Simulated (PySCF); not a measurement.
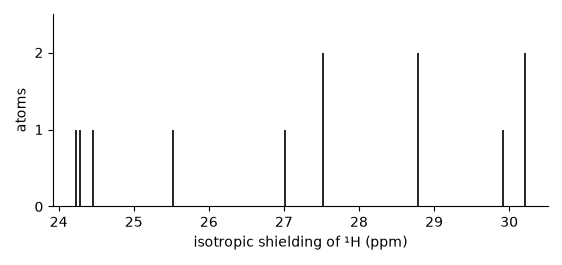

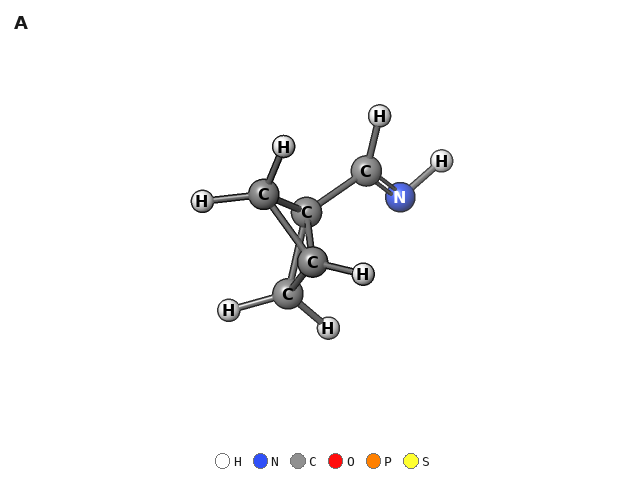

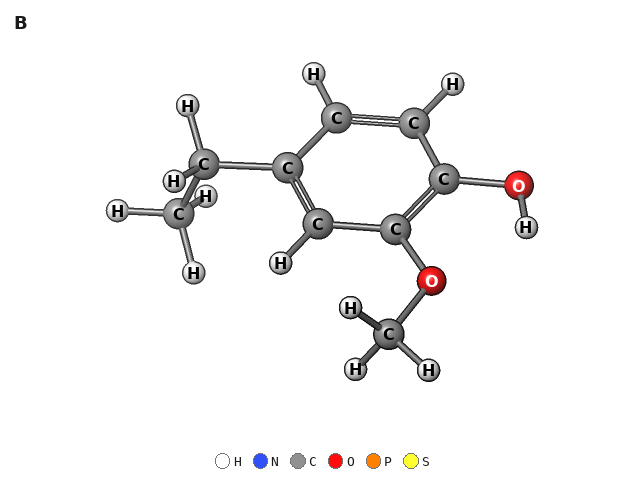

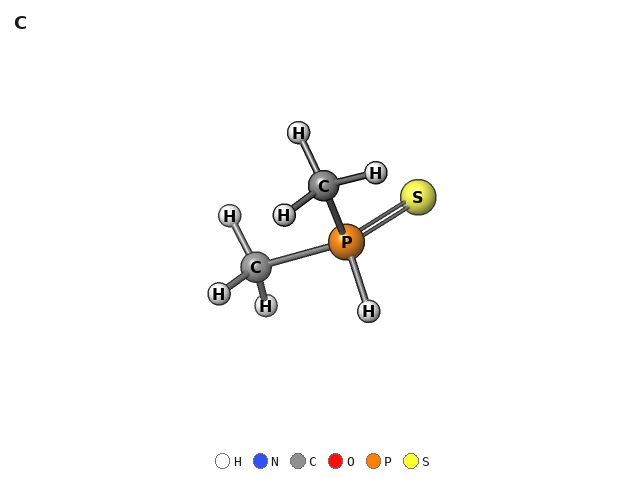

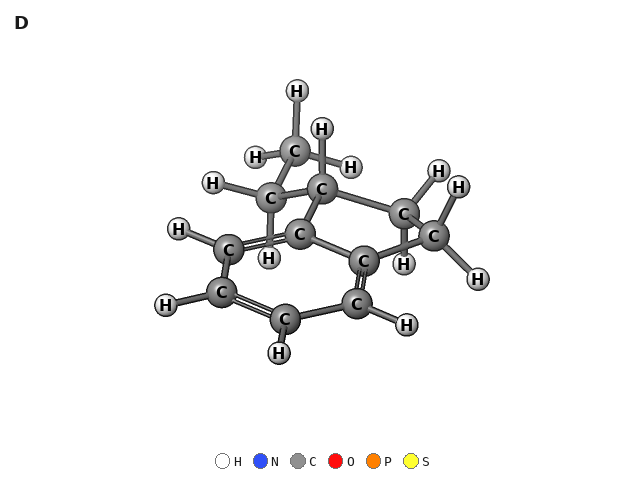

The sticks are computed shieldings of one of the molecules, for one fixed geometry (PBE0-D3(BJ)/def2-SVP) with near-equal lines merged to their mean. Low shielding means a high chemical shift. Method: GIAO PBE0/pcSseg-1 NMR shielding, non-relativistic, IEF-PCM tetrahydrofuran (PySCF 2.14.0).

Question: Match the spectrum to a structure.

Answer: B, `CCc1ccc(O)c(OC)c1`. Its 12 H atoms give lines at 24.23, 24.29, 24.45, 25.53, 27.01, 27.52 (2 atoms), 28.78 (2 atoms), 29.92, 30.21 (2 atoms) ppm.

Timing: 4 timed runs behind this (PBE0/pcSseg-1 NMR shielding; inputs of 11 to 25 atoms) took 8.2 to 97 s of wall time each, on one thread of various Arm Neoverse and Intel Xeon processors. The hosts were shared with other jobs, which can slow a run.
